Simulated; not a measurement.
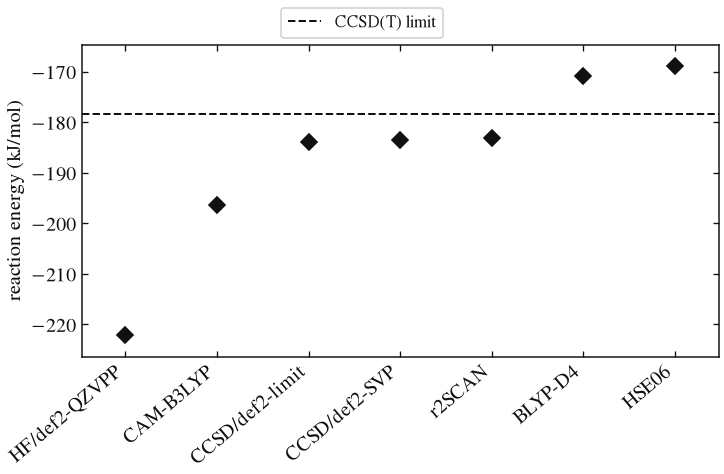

Electronic reaction energy of Si₂N₂H₈O (N[SiH2][SiH](N)O) + HF (F) → SiNH₄OF (N[SiH](O)F) + SiNH₅ (N[SiH3]) (SMILES in brackets) at several levels (functionals in def2-TZVPP unless a basis is named), isolated molecules at PBE0-D4 triple-zeta geometries, minima by their frequencies, no zero-point or thermal terms. The line is frozen-core CCSD(T) at the basis limit (MP2 extrapolated from triple and quadruple zeta, plus CCSD(T) less MP2 in a smaller set). No dispersion term is added to CAM-B3LYP, r2SCAN and HSE06. The distance of CCSD/def2-SVP to the limit includes basis error.

Which level comes closest to the line (CCSD(T) limit), and which misses most?

Answer. Closest r2SCAN (−183.1 kJ/mol), against −178.3 kJ/mol; farthest HF/def2-QZVPP (−222.1 kJ/mol).

What do zero-point energy and temperature add?

Answer. Zero-point change 0.6 kJ/mol; at 298.15 K and 1 bar the CCSD(T) limit plus thermal terms gives an enthalpy of reaction of −181.9 and a free energy of −185.6 kJ/mol (harmonic PBE0-D4 modes, ideal gas).

Known limits of this run: one conformer of each flexible molecule.
